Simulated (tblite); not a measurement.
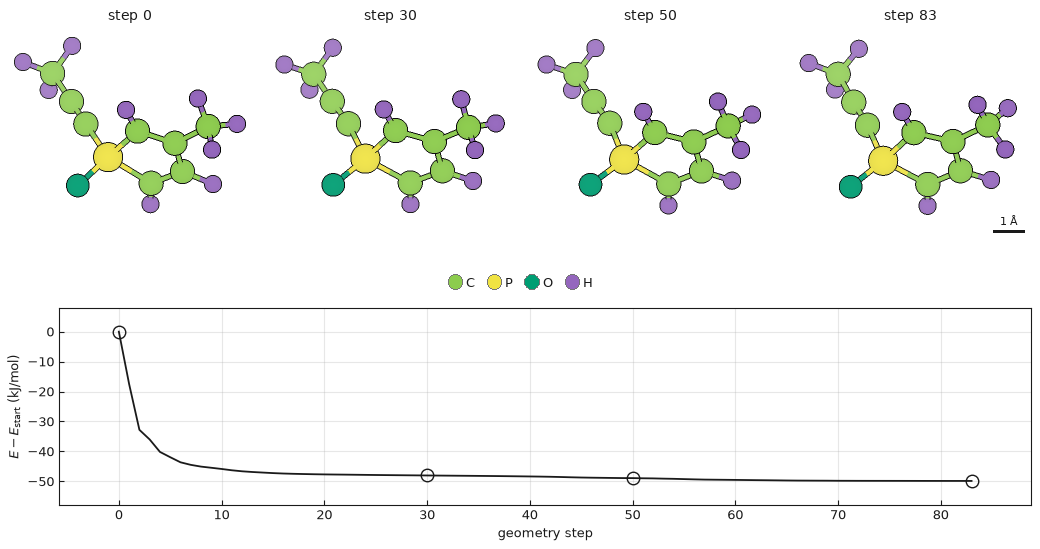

Frames of a relaxation of C8H9OP, marked on the history of the run. A ball-and-stick model, seen from a free direction.

Computed with GFN2-xTB geometry optimisation, gas phase in tblite 0.8.0. 

What happens along the run?

Over 83 geometry steps the energy falls by 49.9 kJ/mol. The largest moves after the best rigid fit, 0.64 Å, are those of H atoms. Largest moves by element: H 0.64 Å, O 0.24 Å, P 0.23 Å, C 0.19 Å. Some distances before and after: C–C 1.413 → 1.466 Å, O–P 1.515 → 1.467 Å, C–C 1.484 → 1.442 Å, C–H 1.128 → 1.090 Å. Among the angles between lasting bonds that change: C–P–C 112.7° → 104.6°, O–P–C 111.2° → 119.0°, C–P–C 112.9° → 105.6°. Groups turn about C–C by about 25°. The run took 0.79 s on 1 thread of Arm Neoverse V1 (shared host). From step 0 to 30: the O atom moves most (0.18 Å), energy −48.0 kJ/mol. From step 30 to 50: an H atom moves most (0.33 Å), energy −0.88 kJ/mol. From step 50 to 83: H atoms move most (0.26 Å), energy −0.95 kJ/mol.
